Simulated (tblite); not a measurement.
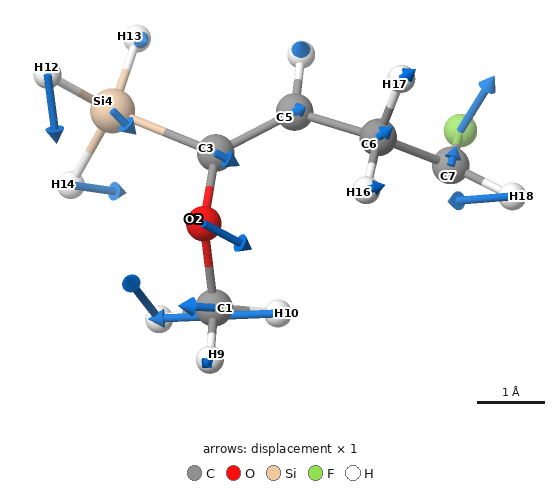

This is a relaxation of C5H10FOSi (multiplicity 2). The starting structure is drawn; blue arrows show the displacements, at their true length. The two geometries are superimposed by the best rigid fit.

The picture is a ball-and-stick view, seen at a tilt.

The calculation used GFN2-xTB geometry optimisation, gas phase in tblite. 

**What did the optimiser do to the structure, and how much energy did it gain?**

After 223 geometry steps the energy has fallen by 7.46 kcal/mol. The atom that moves furthest after the best rigid fit is an H atom (1.97 Å). By element the largest moves are H 1.97 Å, F 1.12 Å, O 0.96 Å, C 0.60 Å, Si 0.56 Å. Near-neighbour distances that change, for instance: H–Si 1.495 → 1.467 Å, C–H 1.099 → 1.078 Å, C–O 1.423 → 1.402 Å, H–Si 1.478 → 1.458 Å. Bond angles that change, for instance: C–C–C 112.4° → 104.6°, C–O–C 112.2° → 118.0°, O–C–Si 116.7° → 122.4°. Among other motions, groups turn about C–O by about 100°.

Cost: the GFN2-xTB geometry optimisation behind this (18 atoms in its input) took 1.4 s of wall time on one thread of Arm Neoverse V2, with a peak memory of 0.18 GiB. The host was shared with other jobs, which can slow a run.
